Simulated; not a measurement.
Cd$_{16}$Si$_{17}$P$_{32}$: several calculations on one system

## 1. Relaxation

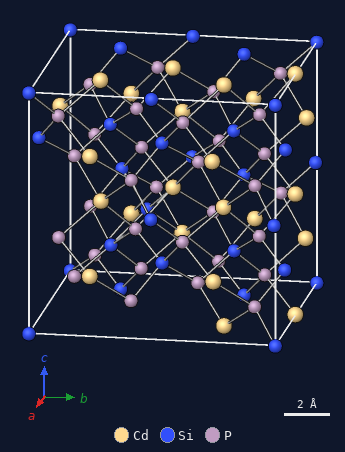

A defect cell of composition Cd₁₆Si₁₇P₃₂ (cell charge +1), before the relaxation. The picture is a ball-and-stick view of the cell of the calculation, reduced to other axes (origin shifted), seen slightly off an axis. Lengths and directions refer to the drawn axes.

Method: DFT, PBEsol, PAW, plane waves.

Settings: plane-wave cutoff 420 eV; k-point mesh 1 × 1 × 1; mesh shifted by (0.25, 0.25, 0.25); collinear spin; atoms relaxed in a fixed cell; force threshold 0.03 eV/Å; at most 80 steps.

```
Cd Si P
1.0
    11.28946   -0.00006   -0.00003
    -0.00006   11.28946   -0.00003
    -0.00003   -0.00003   10.50063
Cd Si P
16 17 32
Direct
  0.00173 0.00530 0.00101
  0.99965 0.49712 0.00073
  0.49979 0.99851 0.99748
  0.50280 0.49800 0.00189
  0.00018 0.25366 0.24980
  0.99578 0.75225 0.25060
  0.49938 0.25057 0.25195
  0.49943 0.74751 0.24922
  0.24885 0.99875 0.75030
  0.24916 0.49955 0.75075
  0.75201 0.99703 0.74879
  0.75284 0.50207 0.75060
  0.24836 0.25033 0.50199
  0.25219 0.74951 0.49682
  0.74785 0.24835 0.49963
  0.74907 0.75111 0.49964
  0.99869 0.00093 0.49789
  0.99809 0.50122 0.50059
  0.49799 0.00103 0.49982
  0.50293 0.50097 0.49830
  0.25242 0.99967 0.25311
  0.24678 0.49889 0.25119
  0.74981 0.99843 0.25308
  0.74652 0.49778 0.24975
  0.24779 0.24901 0.00030
  0.25093 0.74842 0.00139
  0.75022 0.25289 0.99823
  0.74974 0.75076 0.99953
  0.00061 0.25076 0.74991
  0.99901 0.74892 0.75000
  0.50103 0.24970 0.75197
  0.49853 0.75080 0.75184
  0.62732 0.37377 0.62813
  0.14706 0.12452 0.12676
  0.14857 0.62706 0.12747
  0.64559 0.12376 0.12579
  0.64617 0.62409 0.12489
  0.10424 0.12409 0.62765
  0.10307 0.62663 0.62647
  0.60268 0.12509 0.62597
  0.60376 0.62671 0.62149
  0.35281 0.37265 0.12927
  0.34982 0.87508 0.12256
  0.85396 0.37753 0.12463
  0.85569 0.87324 0.12394
  0.37310 0.10331 0.37656
  0.37145 0.60339 0.37270
  0.87475 0.10347 0.37800
  0.87726 0.60396 0.37765
  0.12786 0.39849 0.37344
  0.12572 0.89658 0.37758
  0.62286 0.39870 0.37693
  0.62726 0.89486 0.37444
  0.12435 0.35242 0.88018
  0.12490 0.85494 0.87412
  0.62157 0.35500 0.87377
  0.62588 0.85469 0.87480
  0.39796 0.37425 0.62882
  0.39519 0.87872 0.62553
  0.89550 0.37493 0.62489
  0.89695 0.87488 0.62701
  0.37324 0.14499 0.87383
  0.37389 0.64599 0.87543
  0.87482 0.14544 0.87897
  0.87662 0.64536 0.87233
```

Question: What does the optimiser find from here?

Answer: Cd12 moves most: 1.16 Å roughly along +c. By element the largest moves are Cd 1.16 Å, Si 0.93 Å, P 0.53 Å. The cell stays as it was. Near-neighbour distances that change, for instance: Cd12–P60 2.529 → 3.468 Å, Cd12–P56 2.574 → 3.461 Å, Si33–P58 2.589 → 3.427 Å, Si33–P60 3.028 → 2.313 Å. New bonds form, among them: Si33–P60 (3.03 → 2.31 Å). Bonds break, among them: Cd12–P56 (2.57 → 3.46 Å), Cd12–P60 (2.53 → 3.47 Å). Among the angles between lasting bonds that change: Si33–Cd12–P65 176.6° → 123.8°, P41–Cd12–P65 106.4° → 150.7°, Cd12–P41–Cd16 98.4° → 77.4°. Over 16 geometry steps the energy falls by 1.664 eV per cell of the calculation. The largest force component goes from 1.6 to 0.011 eV/Å. The run took 15 s on 1 × NVIDIA GB200 with 8 threads of Arm Neoverse-V2, peak memory 2.1 GiB.

The end point in the same view:

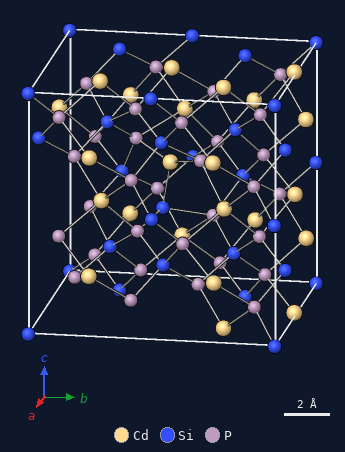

Limits of the set-up: the cell is charged, on a uniform background, and energies carry no finite-size correction.

## 2. Relaxation

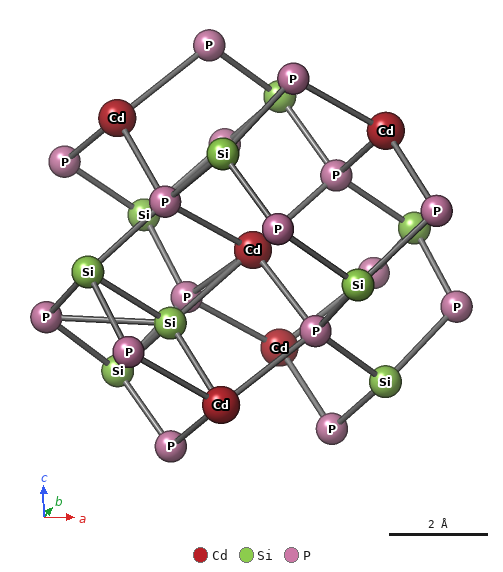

Starting structure of a defect cell of composition Cd$_{16}$Si$_{17}$P$_{32}$ (cell charge +3). A ball-and-stick model of the atoms within 5.0 Å of the atom that moves most (axes of the cell of the calculation (origin shifted)), seen slightly off an axis.

The calculation used DFT, PBEsol, PAW, plane waves.

Set-up: plane-wave cutoff 420 eV; k-point mesh 1 × 1 × 1; mesh shifted by (0.25, 0.25, 0.25); collinear spin; atoms relaxed in a fixed cell; force threshold 0.03 eV/Å; at most 80 steps.

```
CELL_PARAMETERS angstrom
11.28946 -0.00006 -0.00003
-0.00006 11.28946 -0.00003
-0.00003 -0.00003 10.50063
ATOMIC_POSITIONS crystal
Cd 0.00173 0.00530 0.00101
Cd 0.99965 0.49712 0.00073
Cd 0.49979 0.99851 0.99748
Cd 0.50280 0.49800 0.00189
Cd 0.00018 0.25366 0.24980
Cd 0.99578 0.75225 0.25060
Cd 0.49938 0.25057 0.25195
Cd 0.49943 0.74751 0.24922
Cd 0.24885 0.99875 0.75030
Cd 0.24916 0.49955 0.75075
Cd 0.75201 0.99703 0.74879
Cd 0.75284 0.50207 0.75060
Cd 0.24836 0.25033 0.50199
Cd 0.25219 0.74951 0.49682
Cd 0.74785 0.24835 0.49963
Cd 0.74907 0.75111 0.49964
Si 0.99869 0.00093 0.49789
Si 0.99809 0.50122 0.50059
Si 0.49799 0.00103 0.49982
Si 0.50293 0.50097 0.49830
Si 0.25242 0.99967 0.25311
Si 0.24678 0.49889 0.25119
Si 0.74981 0.99843 0.25308
Si 0.74652 0.49778 0.24975
Si 0.24779 0.24901 0.00030
Si 0.25093 0.74842 0.00139
Si 0.75022 0.25289 0.99823
Si 0.74974 0.75076 0.99953
Si 0.00061 0.25076 0.74991
Si 0.99901 0.74892 0.75000
Si 0.50103 0.24970 0.75197
Si 0.49853 0.75080 0.75184
Si 0.62732 0.37377 0.62813
P 0.14706 0.12452 0.12676
P 0.14857 0.62706 0.12747
P 0.64559 0.12376 0.12579
P 0.64617 0.62409 0.12489
P 0.10424 0.12409 0.62765
P 0.10307 0.62663 0.62647
P 0.60268 0.12509 0.62597
P 0.60376 0.62671 0.62149
P 0.35281 0.37265 0.12927
P 0.34982 0.87508 0.12256
P 0.85396 0.37753 0.12463
P 0.85569 0.87324 0.12394
P 0.37310 0.10331 0.37656
P 0.37145 0.60339 0.37270
P 0.87475 0.10347 0.37800
P 0.87726 0.60396 0.37765
P 0.12786 0.39849 0.37344
P 0.12572 0.89658 0.37758
P 0.62286 0.39870 0.37693
P 0.62726 0.89486 0.37444
P 0.12435 0.35242 0.88018
P 0.12490 0.85494 0.87412
P 0.62157 0.35500 0.87377
P 0.62588 0.85469 0.87480
P 0.39796 0.37425 0.62882
P 0.39519 0.87872 0.62553
P 0.89550 0.37493 0.62489
P 0.89695 0.87488 0.62701
P 0.37324 0.14499 0.87383
P 0.37389 0.64599 0.87543
P 0.87482 0.14544 0.87897
P 0.87662 0.64536 0.87233
```

What does the optimiser find from here?

Answer. After 13 geometry steps the energy has fallen by 1.742 eV per cell of the calculation. Largest force component: 1.7 eV/Å at the start, 0.017 eV/Å at the end. Cd12 moves most: 0.69 Å along [3 1 0]. Largest moves by element: Cd 0.69 Å, Si 0.55 Å, P 0.39 Å. The lattice vectors keep their values. Some distances before and after: Cd12–P56 2.574 → 3.235 Å, Si33–P40 2.821 → 3.341 Å, Si33–P41 2.869 → 2.384 Å, Si33–P52 2.653 → 3.127 Å. Among the angles between lasting bonds that change: P60–Cd12–P65 106.2° → 134.1°, Cd12–P65–Si30 113.2° → 96.1°, Cd12–P41–Si20 106.9° → 123.2°.

History of the run:

```
step  E − E(0), meV/atom  largest force component, eV/Å
   0                0.00                         1.7454
   1              -20.73                         0.7619
   2              -24.78                         0.3363
   3              -25.70                         0.1380
   4              -25.92                         0.1036
   5              -26.19                         0.0911
   6              -26.34                         0.0917
   7              -26.60                         0.0951
   8              -26.68                         0.0677
   9              -26.74                         0.0509
  10              -26.77                         0.0201
  11              -26.77                         0.0201
  12              -26.79                         0.0221
  13              -26.80                         0.0166
```

The end point in the same view:

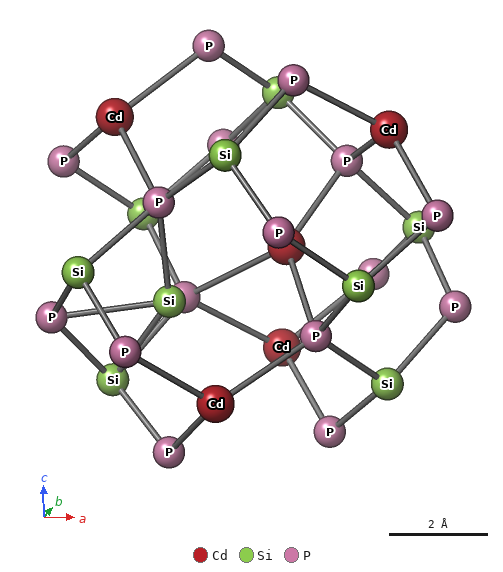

Limits of the set-up: the cell is charged, on a uniform background, and energies carry no finite-size correction.

## 3. Defect

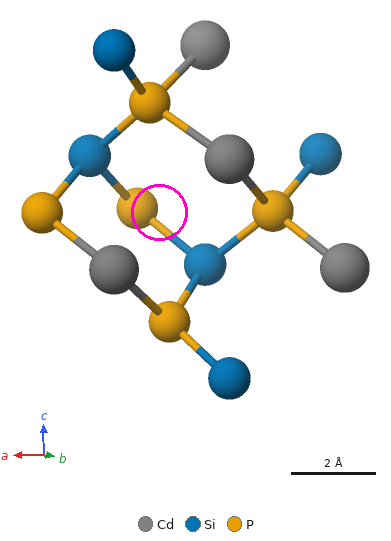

Perfect CdSiP$_{2}$. A ball-and-stick model of the atoms within 4.6 Å of one point, in a slice 5.0 Å thick across the line of sight, seen from a free direction.

Computed with an electronic-structure code, DFT, PBEsol, PAW, plane waves. Set-up: plane-wave cutoff 420 eV; k-point mesh 1 × 1 × 1; mesh shifted by (0.25, 0.25, 0.25); collinear spin. Fermi-Dirac smearing of 0.01 eV. A uniform background neutralises the charged cell. The axes drawn are those of the host's conventional cell.

An extra silicon atom is put between the host's atoms (an interstitial) at the ringed place, in charge state +3. The supercell has 64 sites, and the atoms are relaxed at the host's cell.

How do the neighbours respond?

Answer. The Si atom starts with 2 Cd at 2.38 to 2.39 Å, 2 Si at 2.39 Å, 5 P at 2.58 to 2.83 Å around its place and ends with 3 P at 2.32 to 2.44 Å, 2 Si at 2.65 to 2.68 Å, 1 Cd at 2.70 Å. Of the host's atoms, a cadmium atom moves furthest from its site, by 0.74 Å. The Si atom itself moves 0.55 Å from where it was put. The cell's net moment is 1.00 μB.

The relaxed defect, seen from the same direction:

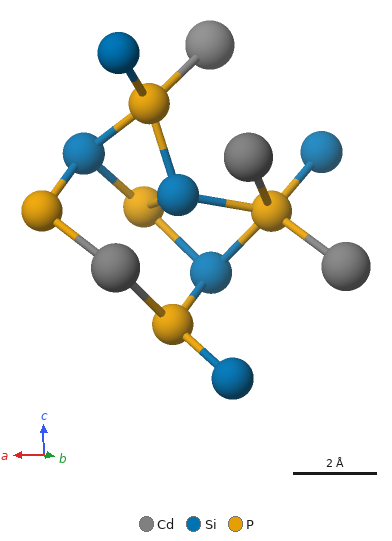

Limits of the set-up: the cell is charged, on a uniform background, and energies carry no finite-size correction.

## 4. Defect

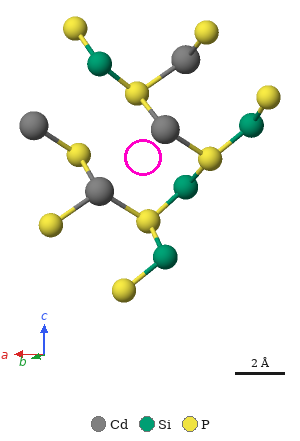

Perfect CdSiP$_{2}$. A ball-and-stick model of the atoms within 6.0 Å of one point, in a slice 3.4 Å thick across the line of sight, seen from a free direction.

Level of theory: DFT, PBEsol, PAW, plane waves. Settings: plane-wave cutoff 420 eV; k-point mesh 1 × 1 × 1; mesh shifted by (0.25, 0.25, 0.25); no spin polarisation. Fermi-Dirac smearing of 0.01 eV. The axes drawn are those of the host's conventional cell.

An extra silicon atom is put between the host's atoms (an interstitial) at the ringed place, in charge state 0. The supercell has 64 sites, and the atoms are relaxed at the host's cell.

> How do the neighbours respond?

The Si atom starts with 2 Cd at 2.38 to 2.39 Å, 2 Si at 2.39 Å, 5 P at 2.58 to 2.83 Å around its place and ends with 2 P at 2.30 to 2.31 Å, 1 Cd at 2.45 Å. Of the host's atoms, a cadmium atom moves furthest from its site, by 1.14 Å. The Si atom itself moves 1.00 Å from where it was put.

The relaxed defect, seen from the same direction:

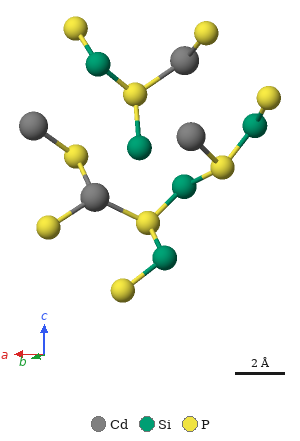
